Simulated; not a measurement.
How methods differ on SnH3F (SMILES [F][SnH3])

SnH3F: 5 atoms, total charge 0, spin state singlet. As SMILES, `[F][SnH3]`. The coordinates come from a PBE0-D4/def2-TZVP relaxation.

Each level gives the vertical energy of the triplet above the singlet (eV). The values are calculated.

| level | kind | program | value (eV) | less FCI/STO-3G | CPU time (all runs) |
| --- | --- | --- | --- | --- | --- |
| HF/STO-3G | Hartree–Fock | unnamed code | 6.53 | -0.68 | 4.8 s |
| revPBE/STO-3G | GGA | unnamed code | 7.22 | +0.01 | 14 s |
| PBE0/STO-3G | global hybrid | unnamed code | 7.27 | +0.06 | 47 s |
| HSE06/STO-3G | range-separated hybrid | unnamed code | 7.28 | +0.07 | 51 s |
| B2PLYP/STO-3G | double hybrid | unnamed code | 7.35 | +0.14 | 89 s |
| RPA@PBE/STO-3G | RPA | unnamed code | 7.27 | +0.06 | 17 s |
| MP2/STO-3G | perturbation theory | unnamed code | 7.07 | -0.14 | 12 s |
| CCSD(T)/STO-3G | coupled cluster or CI | unnamed code | 7.20 | -0.01 | 13 s |
| CCSDT(Q)/STO-3G | coupled cluster or CI | unnamed code | 7.21 | 0.00 | 17 s |
| FCI/STO-3G | exact in the basis | unnamed code | 7.21 | 0.00 | 39 s |

FCI/STO-3G is exact within its basis and frozen core, so for wave-function methods in that basis the difference is their error; functionals converge differently with the basis, so for them it is only a difference. All-electron rows without a relativistic Hamiltonian named are non-relativistic. Spin-orbit coupling, which can split open shells on such heavy atoms by tenths of an eV, is left out. The values span 6.53 to 7.35 eV. A triplet this far above the singlet is often a Rydberg-like or dissociative state; sets without diffuse functions put Rydberg states too high. All rows use very small basis sets, so none should be taken for the real molecule's value. In the correlated wave-function rows the outer d shell of Sn is correlated, in sets not made for it. CPU times are rough (shared hosts).

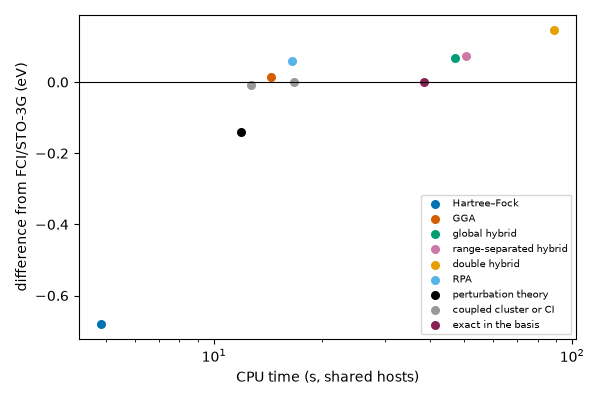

Difference from FCI/STO-3G against processor time, one point a level.

Hardware for the timed runs behind this: one thread of Arm Neoverse V2. The machines were shared, and the program was a development build.
